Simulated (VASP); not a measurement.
# AsP: band edges, masses and strain

Wanted: where the band edges of AsP lie, how heavy the carriers are and how strain moves the gap. The cell is generated by rule, not measured, and may not be a known phase.

Calculated with VASP 6.6.1; PBEsol; plane waves and PAW (As, P), in the first sound run; inputs show where later runs differ.

The structure was built from a prototype and need not be the compound's stable phase.

## Step 1: Set-up

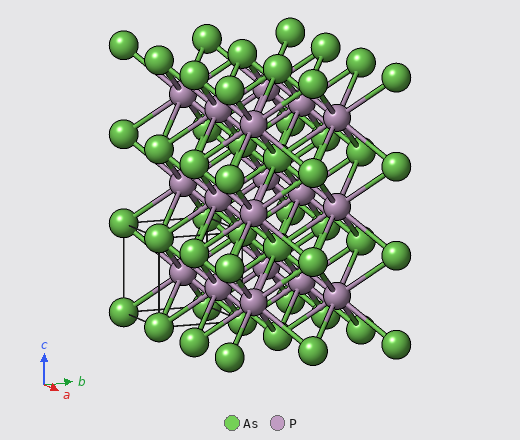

The starting structure, seen slightly off an axis (arsenic green, phosphorus pink). 3×2×3 cells are drawn. Some periodic images of atoms are drawn too.

As a file:

```
As P
1.0
     3.21295    0.00000    0.00000
     0.00000    3.21295    0.00000
     0.00000    0.00000    3.21295
As P
1 1
Direct
  0.00000 0.00000 0.00000
  0.50000 0.50000 0.50000
```

## Step 2: Relaxation of the atoms

The cell is kept as given; the atoms are relaxed first, so that no residual force shifts the band edges.

INCAR

```
SYSTEM = AsP
PREC = Accurate
ENCUT = 400
EDIFF = 1E-06
NELM = 100
ISMEAR = 0
SIGMA = 0.02
LREAL = .FALSE.
ALGO = Normal
GGA = PS
NBANDS = 11
LORBIT = 11
LWAVE = .FALSE.
LCHARG = .FALSE.
KPAR = 4
IBRION = 2
NSW = 40
ISIF = 2
EDIFFG = -0.005
```

POSCAR

```
AsP
1.0
    3.2129500000      0.0000000000      0.0000000000
    0.0000000000      3.2129500000      0.0000000000
    0.0000000000      0.0000000000      3.2129500000
As P
1 1
Direct
    0.0000000000      0.0000000000      0.0000000000
    0.5000000000      0.5000000000      0.5000000000
```

KPOINTS

```
Automatic mesh
0
Gamma
8 8 8
0 0 0
```

Potentials, in the order of the species: As and P (PBE family, release 64).

Run with:

```
mpirun -np 4 vasp_std
```

Output:

```text
[banner, memory and clock lines left out]
running    4 mpi-ranks, on    1 nodes
 distrk:  each k-point on    1 cores,    4 groups
 distr:  one band on    1 cores,    1 groups

 POSCAR found type information on POSCAR AsP
 POSCAR found :  2 types and       2 ions
|                                                                             |
|               ----> ADVICE to this user running VASP <----                  |
|                                                                             |
|     You enforced a specific xc type in the INCAR file but a different       |
|     [... a line on the potential file left out ...]
|     I HOPE YOU KNOW WHAT YOU ARE DOING!                                     |
|                                                                             |

 LDA part: xc-table for (Slater+PW92), standard interpolation
 POSCAR, INCAR and KPOINTS ok, starting setup
 FFT: planning ... GRIDC
 FFT: planning ... GRID_SOFT
 FFT: planning ... GRID
 WAVECAR not read
 entering main loop
       N       E                     dE             d eps       ncg     rms          rms(c)
DAV:   1     0.135418788301E+02    0.13542E+02   -0.38104E+03   770   0.637E+02
DAV:   2    -0.917985451575E+01   -0.22722E+02   -0.21938E+02  1082   0.100E+02
DAV:   3    -0.987186006236E+01   -0.69201E+00   -0.68896E+00   942   0.157E+01
DAV:   4    -0.987509791907E+01   -0.32379E-02   -0.32340E-02   922   0.123E+00
DAV:   5    -0.987510908367E+01   -0.11165E-04   -0.11164E-04   932   0.737E-02    0.395E+00
DAV:   6    -0.985102892097E+01    0.24080E-01   -0.70063E-02   874   0.103E+00    0.227E+00
DAV:   7    -0.984552408879E+01    0.55048E-02   -0.10035E-02   872   0.583E-01    0.725E-01
DAV:   8    -0.984502458580E+01    0.49950E-03   -0.13397E-03   909   0.209E-01    0.692E-02
DAV:   9    -0.984502464828E+01   -0.62476E-07   -0.89439E-05   920   0.490E-02    0.216E-02
DAV:  10    -0.984502438048E+01    0.26780E-06   -0.86178E-06   881   0.174E-02
   1 F= -.98450244E+01 E0= -.98447913E+01  d E =-.984502E+01
 curvature:   0.00 expect dE= 0.000E+00 dE for cont linesearch  0.000E+00
 trial: gam= 0.00000 g(F)=  0.000E+00 g(S)=  0.000E+00 ort = 0.000E+00 (trialstep = 0.100E+01)
 search vector abs. value=  0.100E-09
 reached required accuracy - stopping structural energy minimisation
```

It took 2.8 s on 4 MPI ranks of AMD EPYC 7R43, shared host; peak memory 0.42 GiB.

Lines that name or quote the potential files are left out of all logs, and their timing lines are given in words.

From OUTCAR (step 2):

```text
ion  position               nearest neighbor table
   1  0.000  0.000  0.000-   2 2.78   2 2.78   2 2.78   2 2.78   2 2.78   2 2.78   2 2.78   2 2.78

  LATTYP: Found a simple cubic cell.
 ALAT       =     3.2129500000

 Subroutine GETGRP returns: Found 48 space group operations
 (whereof 48 operations were pure point group operations)

The static configuration has the point symmetry O_h .

 Found     35 irreducible k-points:

   k-points           NKPTS =     35   k-points in BZ     NKDIM =     35   number of bands    NBANDS=     11

   dimension x,y,z NGX =    24 NGY =   24 NGZ =   24
   dimension x,y,z NGXF=    48 NGYF=   48 NGZF=   48

   ENCUT  =  400.0 eV  29.40 Ry    5.42 a.u.   5.24  5.24  5.24*2*pi/ulx,y,z

   NELECT =      10.0000    total number of electrons

 k-points in reciprocal lattice and weights: Automatic mesh
   0.00000000  0.00000000  0.00000000       0.002
   0.12500000  0.00000000  0.00000000       0.012
   0.25000000  0.00000000  0.00000000       0.012
   0.37500000  0.00000000  0.00000000       0.012
   0.50000000  0.00000000  0.00000000       0.006
   0.12500000  0.12500000  0.00000000       0.023
   0.25000000  0.12500000  0.00000000       0.047
   0.37500000  0.12500000  0.00000000       0.047
   0.50000000  0.12500000  0.00000000       0.023
[...]
0.50000000  0.50000000  0.37500000       0.012
   0.50000000  0.50000000  0.50000000       0.002

 average (electrostatic) potential at core
       1 -47.2800       2 -81.3664

 E-fermi :   7.6917

 k-point     1 :       0.0000    0.0000    0.0000
  band No.  band energies     occupation
      1      -7.7570      2.00000
      2       2.4091      2.00000
      3       5.5119      2.00000
      4       5.5119      2.00000
      5       5.5119      2.00000
      6      11.0314      0.00000
      7      11.0314      0.00000
      8      14.4082      0.00000
      9      14.4082      0.00000
     10      14.4082      0.00000
    ...

 k-point     2 :       0.1250    0.0000    0.0000
  band No.  band energies     occupation
      1      -7.5433      2.00000
      2       1.4865      2.00000
      3       5.5399      2.00000
      4       5.7167      2.00000
      5       5.7167      2.00000
      6      11.2456      0.00000
      7      12.4672      0.00000
      8      13.6256      0.00000
      9      13.7203      0.00000
     10      13.7203      0.00000
    ...

 k-point     3 :       0.2500    0.0000    0.0000
  band No.  band energies     occupation
      1      -6.9052      2.00000
      2      -0.4810      2.00000
      3       6.0044      2.00000
      4       6.3260      2.00000
      5       6.3260      2.00000
      6      11.8154      0.00000
      7      11.8850      0.00000
      8      12.1396      0.00000
      9      12.1396      0.00000
     10      15.7297      0.00000
    ...

  Total       -0.7543044     -0.7543044     -0.7543044      0.0000000      0.0000000      0.0000000
  in kB      -36.4372281    -36.4372281    -36.4372281      0.0000000      0.0000000      0.0000000
  external PRESSURE =     -36.4372281 kB  Pullay stress =       0.0000000 kB

  energy-cutoff  :      400.00
  volume of cell :       33.17
      direct lattice vectors                 reciprocal lattice vectors
     3.212950000  0.000000000  0.000000000     0.311240449  0.000000000  0.000000000
     0.000000000  3.212950000  0.000000000     0.000000000  0.311240449  0.000000000
     0.000000000  0.000000000  3.212950000     0.000000000  0.000000000  0.311240449

 POSITION                                       TOTAL-FORCE (eV/Angst)
 -----------------------------------------------------------------------------------
      0.00000      0.00000      0.00000         0.000000      0.000000      0.000000
      1.60648      1.60648      1.60648         0.000000      0.000000      0.000000
 -----------------------------------------------------------------------------------
    total drift:                               -0.000000     -0.000000     -0.000000

  FREE ENERGIE OF THE ION-ELECTRON SYSTEM (eV)
  ---------------------------------------------------
  free  energy   TOTEN  =        -9.8450243805 eV

  energy  without entropy=       -9.8445581362  energy(sigma->0) =       -9.84479126

 reached required accuracy - stopping structural energy minimisation

 total charge
# of ion       s       p       d       tot
------------------------------------------
    1        1.337   1.212   0.069   2.617
    2        1.140   1.186   0.000   2.327
--------------------------------------------------
tot          2.477   2.398   0.069   4.944

[... 3 further parts left out ...]
```

CONTCAR:

```
AsP
   1.00000000000000
     3.2129500000000002    0.0000000000000000    0.0000000000000000
     0.0000000000000000    3.2129500000000002    0.0000000000000000
     0.0000000000000000    0.0000000000000000    3.2129500000000002
  As              P
     1     1
Direct
     0.0000000000000000    0.0000000000000000    0.0000000000000000
     0.5000000000000000    0.5000000000000000    0.5000000000000000
```

The k-mesh is coarse for a metal. The PAW data sets were made with PBE, which is usual practice but a small mismatch for other functionals. The run keeps the 48 symmetry operations of its start, so it cannot find a distortion of lower symmetry.

The forces vanish from the start, and no atom moves.

Numbers from this step:

| Item | Value |
| --- | --- |
| SCF cycles | 10 |
| electrons | 10 |
| bands | 11 |
| irreducible k-points | 35 |
| symmetry operations | 48 |
| free energy (TOTEN) | -9.845 eV |
| energy at zero smearing | -9.845 eV |
| Fermi energy | 7.692 eV |
| pressure | -3.644 GPa |
| metallic | yes |

## Step 3: Bands on a dense mesh

A dense even mesh and a path are solved together, since either alone can miss a band edge.

INCAR, as its differences from that of step 2:

```diff
@@ -10,3 +10,3 @@
 GGA = PS
-NBANDS = 11
+NBANDS = 17
 LORBIT = 11
@@ -15,5 +15,2 @@
 KPAR = 4
-IBRION = 2
-NSW = 40
 ISIF = 2
-EDIFFG = -0.005
```

POSCAR is that of step 2.

KPOINTS

```
Automatic mesh
0
Gamma
12 12 12
0 0 0
```

KPOINTS_OPT

```
Line mode
24
Line-mode
Reciprocal
  0.00000000   0.00000000   0.00000000 GAMMA
  0.00000000   0.50000000   0.00000000 X

  0.00000000   0.50000000   0.00000000 X
  0.50000000   0.50000000   0.00000000 M

  0.50000000   0.50000000   0.00000000 M
  0.00000000   0.00000000   0.00000000 GAMMA

  0.00000000   0.00000000   0.00000000 GAMMA
  0.50000000   0.50000000   0.50000000 R

  0.50000000   0.50000000   0.50000000 R
  0.00000000   0.50000000   0.00000000 X

  0.50000000   0.50000000   0.00000000 M
  0.50000000   0.50000000   0.50000000 R
```

Run with:

```
mpirun -np 4 vasp_std
```

Output:

```text
[banner, memory and clock lines left out]
running    4 mpi-ranks, on    1 nodes
 distrk:  each k-point on    1 cores,    4 groups
 distr:  one band on    1 cores,    1 groups

 POSCAR found type information on POSCAR AsP
 POSCAR found :  2 types and       2 ions
 [... a notice as in an earlier step ...]

 LDA part: xc-table for (Slater+PW92), standard interpolation
 POSCAR, INCAR and KPOINTS ok, starting setup
 FFT: planning ... GRIDC
 FFT: planning ... GRID_SOFT
 FFT: planning ... GRID
 WAVECAR not read
 entering main loop
       N       E                     dE             d eps       ncg     rms          rms(c)
DAV:   1     0.134192983944E+02    0.13419E+02   -0.35750E+03  2856   0.411E+02
DAV:   2    -0.922878693941E+01   -0.22648E+02   -0.21854E+02  3958   0.856E+01
DAV:   3    -0.989962272327E+01   -0.67084E+00   -0.66457E+00  3420   0.116E+01
DAV:   4    -0.990134114035E+01   -0.17184E-02   -0.17182E-02  3672   0.727E-01
DAV:   5    -0.990134462527E+01   -0.34849E-05   -0.34850E-05  3454   0.348E-02    0.399E+00
DAV:   6    -0.987010183326E+01    0.31243E-01   -0.93966E-02  3306   0.785E-01    0.235E+00
DAV:   7    -0.986546277626E+01    0.46391E-02   -0.97834E-03  3425   0.410E-01    0.805E-01
DAV:   8    -0.986498943694E+01    0.47334E-03   -0.10545E-03  3334   0.134E-01    0.692E-02
DAV:   9    -0.986499019370E+01   -0.75676E-06   -0.74316E-05  3468   0.315E-02    0.234E-02
DAV:  10    -0.986498884658E+01    0.13471E-05   -0.15850E-05  3303   0.135E-02    0.316E-03
DAV:  11    -0.986498859959E+01    0.24699E-06   -0.54793E-07  2007   0.349E-03
   1 F= -.98649886E+01 E0= -.98648502E+01  d E =-.276851E-03
 Start KPOINTS_OPT (optional k-point list driver)
k-point batch [1-84\144]
       N       E                     dE             ncg
DAV:   1     0.384888647919E+04   -0.12881E+05     2856
DAV:   2     0.185411808740E+04   -0.19948E+04     3823
DAV:   3     0.178958460986E+04   -0.64533E+02     3429
DAV:   4     0.178941028004E+04   -0.17433E+00     3644
DAV:   5     0.178940991598E+04   -0.36406E-03     3527
DAV:   6     0.178940991489E+04   -0.10947E-05     3135
DAV:   7     0.178940991484E+04   -0.43806E-07     2794
k-point batch [85-144\144]
       N       E                     dE             ncg
DAV:   1     0.455481028574E+04   -0.19756E+05     2040
DAV:   2     0.321494036120E+04   -0.13399E+04     2853
DAV:   3     0.317886590720E+04   -0.36074E+02     2698
DAV:   4     0.317878211906E+04   -0.83788E-01     2644
DAV:   5     0.317878192417E+04   -0.19490E-03     2559
DAV:   6     0.317878192358E+04   -0.59101E-06     2133
```

Run time: 11 s. Hardware: 4 MPI ranks; peak memory 0.53 GiB.

From OUTCAR (step 3):

```text
The static configuration has the point symmetry O_h .

 Found     84 irreducible k-points:

   k-points           NKPTS =     84   k-points in BZ     NKDIM =     84   number of bands    NBANDS=     17

   NELECT =      10.0000    total number of electrons

 E-fermi :   7.9190

 k-point     1 :       0.0000    0.0000    0.0000
  band No.  band energies     occupation
      1      -7.7544      2.00000
      2       2.4231      2.00000
      3       5.5205      2.00000
      4       5.5205      2.00000
      5       5.5205      2.00000
      6      11.0341      0.00000
      7      11.0341      0.00000
      8      14.4177      0.00000
      9      14.4177      0.00000
     10      14.4177      0.00000
    ...

 k-point     2 :       0.0833    0.0000    0.0000
  band No.  band energies     occupation
      1      -7.6594      2.00000
      2       1.9886      2.00000
      3       5.5107      2.00000
      4       5.6117      2.00000
      5       5.6117      2.00000
      6      11.1295      0.00000
      7      11.7275      0.00000
      8      14.0391      0.00000
      9      14.0981      0.00000
     10      14.0981      0.00000
    ...

  Total       -0.5051597     -0.5051597     -0.5051597      0.0000000      0.0000000      0.0000000
  in kB      -24.4021113    -24.4021113    -24.4021113      0.0000000      0.0000000      0.0000000
  external PRESSURE =     -24.4021113 kB  Pullay stress =       0.0000000 kB

  FREE ENERGIE OF THE ION-ELECTRON SYSTEM (eV)
  ---------------------------------------------------
  free  energy   TOTEN  =        -9.8649885996 eV

  energy  without entropy=       -9.8647117490  energy(sigma->0) =       -9.86485017

 total charge
# of ion       s       p       d       tot
------------------------------------------
    1        1.342   1.204   0.069   2.614
    2        1.145   1.194   0.000   2.339
--------------------------------------------------
tot          2.487   2.398   0.069   4.953

[... 7 parts as in an earlier step ...]

[... 6 further parts left out ...]
```

This step gave:

* SCF cycles: 11
* bands: 17
* irreducible k-points: 84
* free energy (TOTEN): -9.865 eV
* energy at zero smearing: -9.865 eV
* Fermi energy: 7.919 eV
* pressure: -2.440 GPa

The electronic bands at the labelled points (eV, zero at the Fermi level; # counts the bands kept):

```csv
point,#2,#3,#4,#5,#6,#7,#8,#9
Γ,-5.50,-2.40,-2.40,-2.40,3.12,3.12,6.50,6.50
X,-12.00,0.23,0.52,0.60,0.60,0.97,0.97,6.04
M,-9.71,-7.13,-7.13,1.75,2.64,4.75,4.75,7.73
Γ,-5.50,-2.40,-2.40,-2.40,3.12,3.12,6.50,6.50
R,-8.13,-3.71,-3.71,-3.71,-3.62,-3.62,-3.62,17.66
X,-12.00,0.23,0.52,0.60,0.60,0.97,0.97,6.04
jump to M,-9.71,-7.13,-7.13,1.75,2.64,4.75,4.75,7.73
R,-8.13,-3.71,-3.71,-3.71,-3.62,-3.62,-3.62,17.66
```

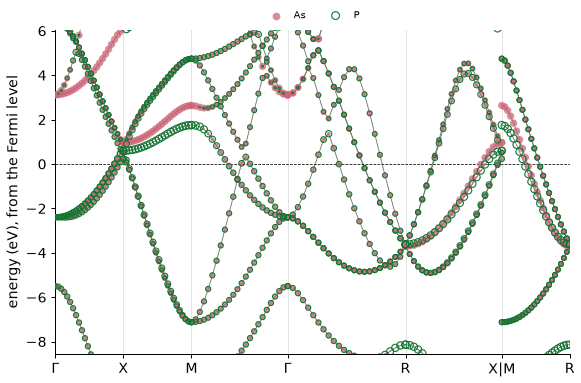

Electronic bands along the path; dots are coloured as in the legend, and their area grows with the weight.

Of the bands kept, 6 cross the Fermi level on this path.

[end of part 1 of 2]

[Lines on the potential files, build, host, timing and source positions are cut from VASP's logs without a mark.]

[Logs are printed without paths, hosts, clocks, repeated set-up lines and the standing remarks that a program may print on its own settings, such as how far it seeks lower states.]

[Hosts, paths, dates, database ids (printed as entryN), source tags and the programs' standing remarks are cut or masked in the printed files.]

[In band tables of VASP the shares of atoms and orbitals are scaled to a sum of 1 inside the atoms' spheres.]
